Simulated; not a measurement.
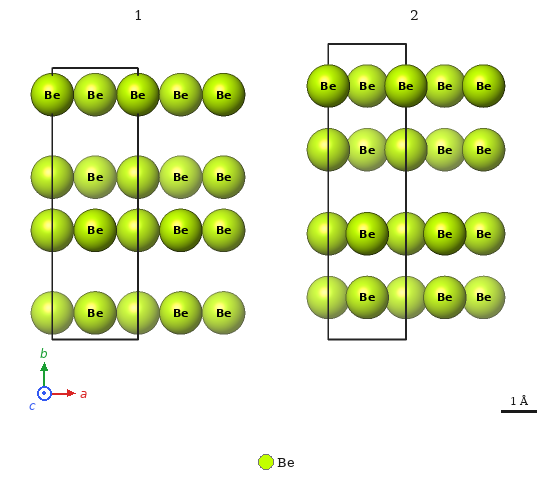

Two geometries of solid Be (built on the black phosphorus_64 type) (coarse preliminary run), drawn at one scale. One is the start of a relaxation, the other its converged end. Style: spheres-only. Shown: the conventional cell (2 times the calculation's cell), repeated 2 × 1 × 1 with one cell outlined, along the c axis. Lengths and directions refer to the drawn axes.

Computed with DFT PBE, scalar-relativistic, plane waves, PAW. (plane-wave cutoff 420 eV; k-point mesh 8 × 8 × 6; occupations gaussian; smearing width 0.1 eV; no spin polarisation; cell and atoms relaxed; force threshold 0.04 eV/Å; at most 70 steps)

> Which of the two is the end point?

Structure 2 is the relaxed one. Case: black phosphorus type (Cmce, No. 64). The largest moves relative to the cell, 0.50 Å, are those of Be atoms. Cell: a 2.510 → 2.276 Å (−9.4 %), b 7.964 → 8.670 Å (+8.9 %), c 3.322 → 3.614 Å (+8.8 %). Volume +7.4 %. Some distances before and after: Be–Be 1.671 → 2.466 Å, Be–Be 2.792 → 2.188 Å, Be–Be 1.645 → 2.136 Å, Be–Be 2.584 → 2.136 Å. New bonds form: Be–Be (2.58 → 2.14 Å), Be–Be (2.79 → 2.19 Å). Bonds break: Be–Be (1.67 → 2.47 Å). Bond angles that change, for instance: Be–Be–Be 99.5° → 64.4°. The space group (tolerance 0.01 Å) goes from Cmce (No. 64) to Fmmm (No. 69). Over 8 accepted moves (9 points after the start) the energy falls by 7.841 eV per cell of the calculation. The largest force component goes from 6.2 to 0.0028 eV/Å. Pressure: 58.15 GPa at the start and 0.10 GPa at the end. The SCF was repeated once at an unchanged geometry on a basis and grid sized afresh for the cell, which shifted the energy by 1.8 meV per cell of the calculation at most.

Time and hardware: the PBE cell relaxation behind this (4 atoms in its input) took 15 s of wall time on one thread (processor not recorded). The program was a development build.
